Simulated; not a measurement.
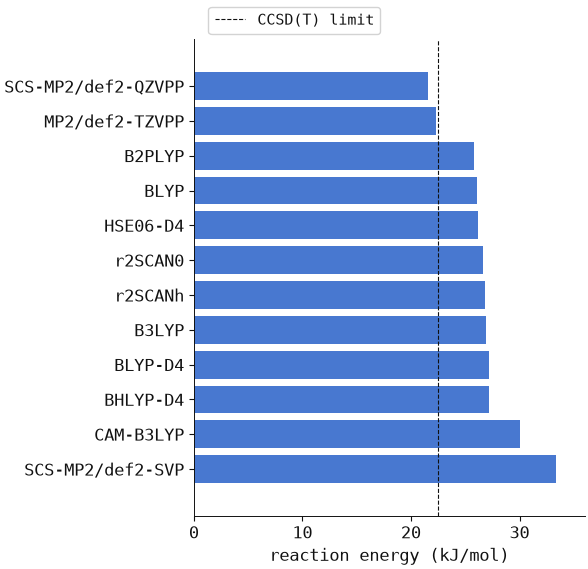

Electronic reaction energy of CH₅BOS (CSBO) + H₂Te ([TeH2]) → BH₃TeO (OB[TeH]) + CH₄S (CS) (SMILES in brackets) at several levels (functionals in def2-TZVPP unless a basis is named), isolated molecules at PBE0-D4 triple-zeta geometries, minima by their frequencies, no zero-point or thermal terms. The line is frozen-core CCSD(T) at the basis limit (MP2 extrapolated from triple and quadruple zeta, plus CCSD(T) less MP2 in a smaller set). B2PLYP holds a correlation term that converges slowly with the basis, so part of the distance to the limit is basis error. No dispersion term is added to B2PLYP, BLYP, r2SCAN0, r2SCANh, B3LYP and CAM-B3LYP. The distance of SCS-MP2/def2-QZVPP, MP2/def2-TZVPP and SCS-MP2/def2-SVP to the limit includes basis error. Core potentials past Kr.

### Which level comes closest to the line (CCSD(T) limit), and which misses most?

Closest MP2/def2-TZVPP (22.3 kJ/mol), against 22.5 kJ/mol; farthest SCS-MP2/def2-SVP (33.3 kJ/mol).

### Give the values.

| level | kJ/mol | less CCSD(T) limit |
| --- | --- | --- |
| SCS-MP2/def2-QZVPP | 21.6 | −0.9 |
| MP2/def2-TZVPP | 22.3 | −0.1 |
| B2PLYP | 25.8 | 3.3 |
| BLYP | 26.1 | 3.6 |
| HSE06-D4 | 26.2 | 3.7 |
| r2SCAN0 | 26.6 | 4.2 |
| r2SCANh | 26.8 | 4.3 |
| B3LYP | 26.9 | 4.4 |
| BLYP-D4 | 27.2 | 4.7 |
| BHLYP-D4 | 27.2 | 4.7 |
| CAM-B3LYP | 30.1 | 7.6 |
| SCS-MP2/def2-SVP | 33.3 | 10.9 |
| CCSD(T) limit | 22.5 | 0.0 |

Note: outer-core shells are correlated without core-valence functions, which makes the correlated values less sure; spin-orbit coupling is left out, and with Te it can shift these values; one conformer of each flexible molecule.
